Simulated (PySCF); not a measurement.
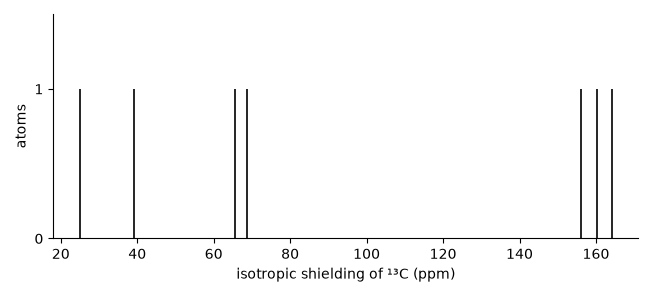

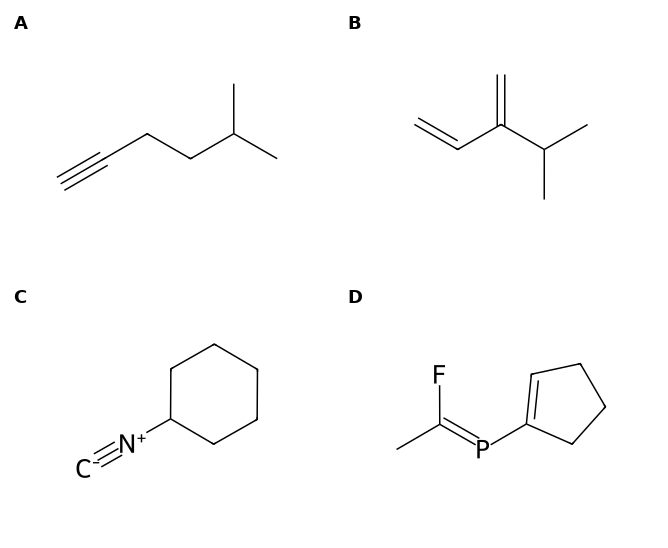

The sticks are computed shieldings of one of the molecules, for one fixed geometry (GFN2-xTB) with near-equal lines merged to their mean. Low shielding means a high chemical shift. Method: GIAO PBE0/pcSseg-1 NMR shielding, non-relativistic, gas phase (PySCF 2.14.0).

> Which molecule gives this pattern?

B, `C=CC(=C)C(C)C`. Its 7 C atoms give lines at 25.0, 39.3, 65.6, 68.8, 156.0, 160.2, 164.1 ppm.

The geometry is semi-empirical. Around P such bond lengths and angles can be off by a tenth of an ångström or more and by several degrees, and values that hang on the shape move with them.

Timing: 4 timed runs behind this (PBE0/pcSseg-1 NMR shielding; inputs of 19 atoms) took 20 s to 1.8 min of wall time each, on one thread (processor not recorded).
